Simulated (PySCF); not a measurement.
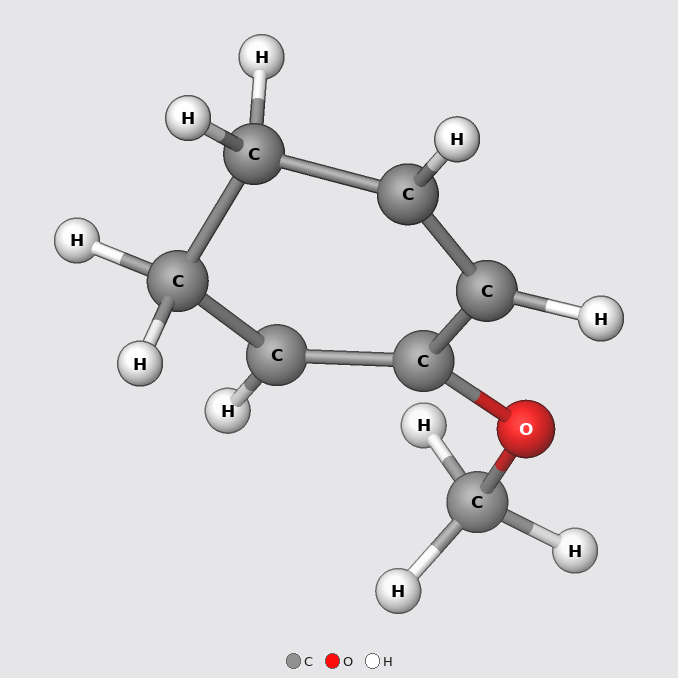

A ball-and-stick model of a molecule.

Count the atoms of each element.

Answer. C7H10O, 18 atoms: 7 carbon, 10 hydrogen and 1 oxygen.

What is its SMILES?

Answer. COC1=CCCC=C1

Count the bonded pairs by element.

Answer. 10 C–H, 6 C–C, 2 C–O.

Does it have rings?

Answer. Independent rings (smallest set): 1 of 6 members.

Name some functional groups or characteristic bonds that it holds.

Answer. Among them: ether, alkene.

The parts below concern this one geometry. Atoms keep their numbers from picture to picture. Computed geometry: PBE0-D3(BJ)/def2-SVP optimisation. No frequency run is at hand to confirm it as a minimum.

Shape

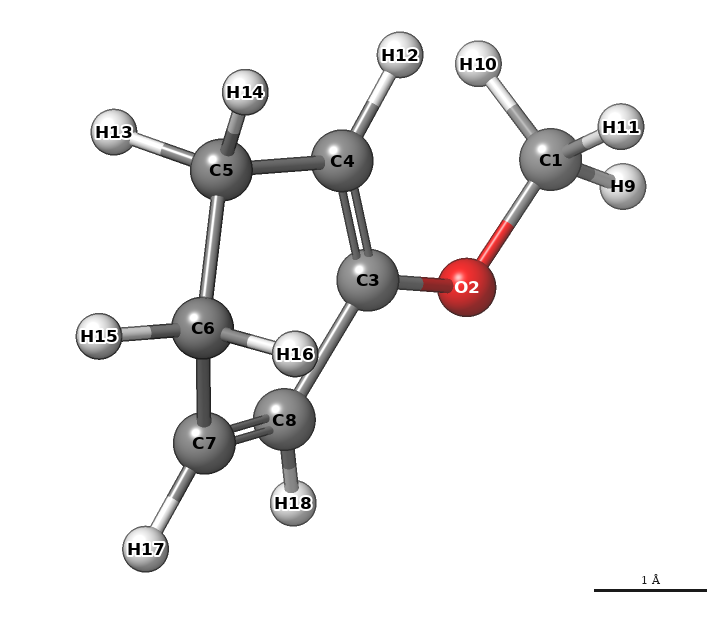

Numbered structure. No frequency run is at hand to confirm it as a minimum.

What are the angles C1–O2–C3, O2–C1–H10, O2–C1–H11, O2–C3–C8, C3–C4–C5, C3–C8–C7, C4–C5–C6, C5–C6–H16, C6–C5–H13, C6–C5–H14, C7–C8–H18, C8–C7–H17?

```csv
angle,degrees
C1–O2–C3,117.6
O2–C1–H10,111.6
O2–C1–H11,111.5
O2–C3–C8,112.7
C3–C4–C5,119.2
C3–C8–C7,120.6
C4–C5–C6,112.4
C5–C6–H16,109.7
C6–C5–H13,109.3
C6–C5–H14,109.7
C7–C8–H18,122.3
C8–C7–H17,120.3
```

Excitation

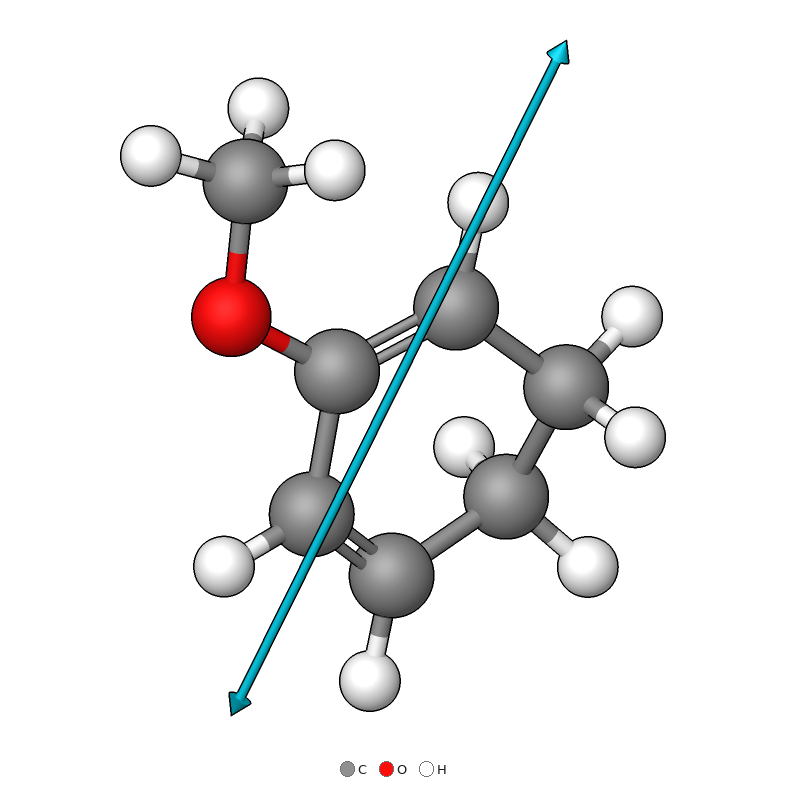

The double arrow shows the direction of the transition dipole to excited singlet state 1 (its length means nothing). No frequency run is at hand to confirm it as a minimum. Properties computed with TDDFT B3LYP/def2-SVPD, vertical, IEF-PCM benzene (non-equilibrium linear response), core orbitals frozen in the response (PySCF 2.14.0).

Give its energy, strength and character.

Answer. 4.40 eV (282 nm), oscillator strength 0.095, mainly HOMO → LUMO (weight 0.98); transition dipole 2.38 D.

Charges

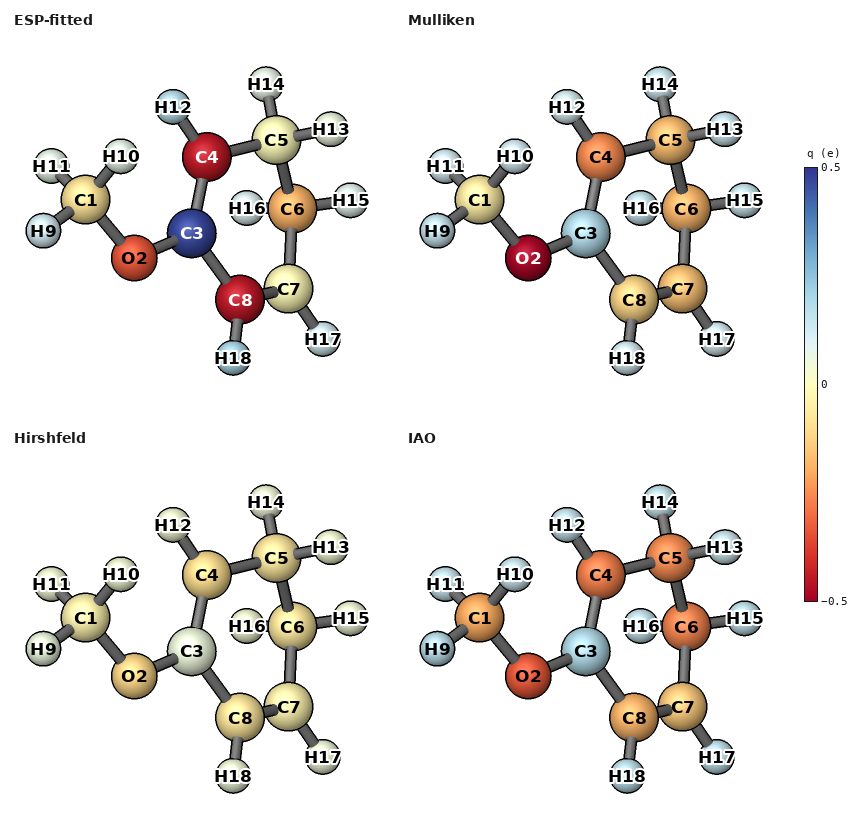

Atomic charges of one calculation by 4 schemes, on one colour scale. No frequency run is at hand to confirm it as a minimum. Level of theory: PBE0/pcSseg-1 in benzene (IEF-PCM) (PySCF 2.14.0).

On which atom do the schemes disagree most?

Answer. On C3 (from 0.05 to 0.47 e).

List the charges (e), one line for each set of equivalent atoms.

| atom | ESP-fitted | Mulliken | Hirshfeld | IAO |
| --- | --- | --- | --- | --- |
| C1 | −0.08 | −0.05 | −0.03 | −0.20 |
| O2 | −0.34 | −0.49 | −0.11 | −0.33 |
| C3 | 0.47 | 0.18 | 0.05 | 0.18 |
| C4 | −0.44 | −0.25 | −0.10 | −0.27 |
| C5 | −0.01 | −0.16 | −0.07 | −0.25 |
| C6 | −0.18 | −0.18 | −0.07 | −0.26 |
| C7 | −0.02 | −0.15 | −0.04 | −0.14 |
| C8 | −0.45 | −0.11 | −0.07 | −0.18 |
| H9 | 0.12 | 0.14 | 0.06 | 0.16 |
| H10 | 0.07 | 0.11 | 0.04 | 0.13 |
| H11 | 0.07 | 0.11 | 0.04 | 0.13 |
| H12 | 0.17 | 0.11 | 0.04 | 0.14 |
| H13 | 0.06 | 0.13 | 0.03 | 0.13 |
| H14 | 0.07 | 0.13 | 0.04 | 0.14 |
| H15 | 0.08 | 0.13 | 0.05 | 0.14 |
| H16 | 0.09 | 0.14 | 0.04 | 0.14 |
| H17 | 0.11 | 0.11 | 0.05 | 0.15 |
| H18 | 0.19 | 0.11 | 0.05 | 0.16 |

NMR shielding

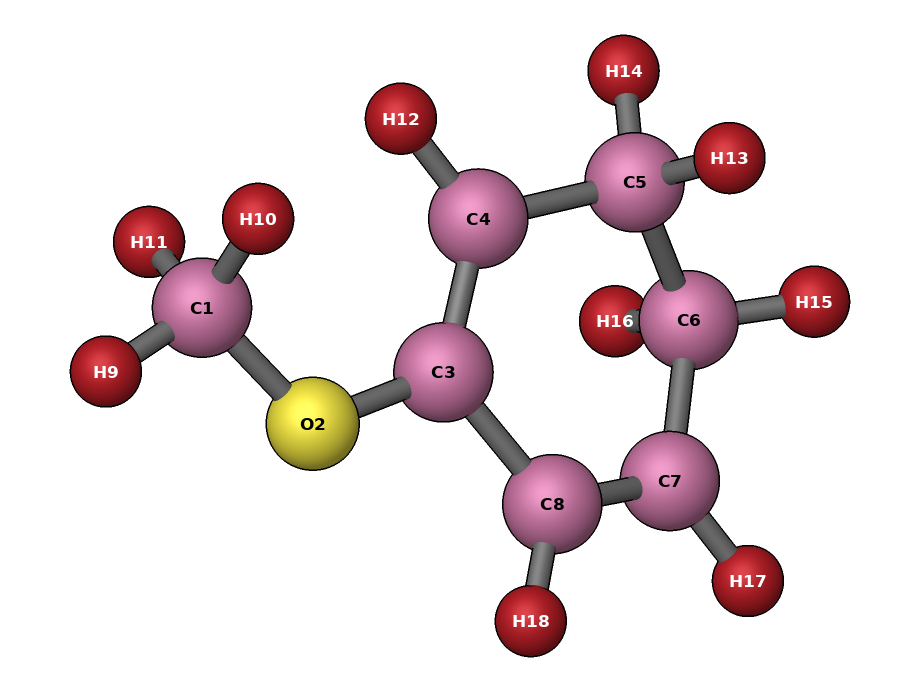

No frequency run is at hand to confirm it as a minimum. Level of theory: GIAO PBE0/pcSseg-1 NMR shielding, non-relativistic, IEF-PCM benzene (PySCF 2.14.0). Principal shieldings σ11 ≤ σ22 ≤ σ33, span Ω = σ33 − σ11, skew κ = 3(σiso − σ22)/Ω.

Give the shielding tensors of the O atoms.

```tsv
atom	σ11	σ22	σ33	σiso	Ω	κ
O2	114.4	263.8	299.5	225.9	185.1	−0.62
```

Shieldings and span in ppm.

Mulliken values depend strongly on the basis set and can even reverse the polarity of a bond.

Wall time of the runs with 18 atoms in the input: PBE0/pcSseg-1 NMR shielding, 25 s; TDDFT B3LYP/def2-SVPD, 39 s; PBE0-D3(BJ)/def2-SVP geometry optimisation, 71 s. They ran on one thread of Arm Neoverse V2. This isn't a like-for-like benchmark. The hosts were shared with other jobs.
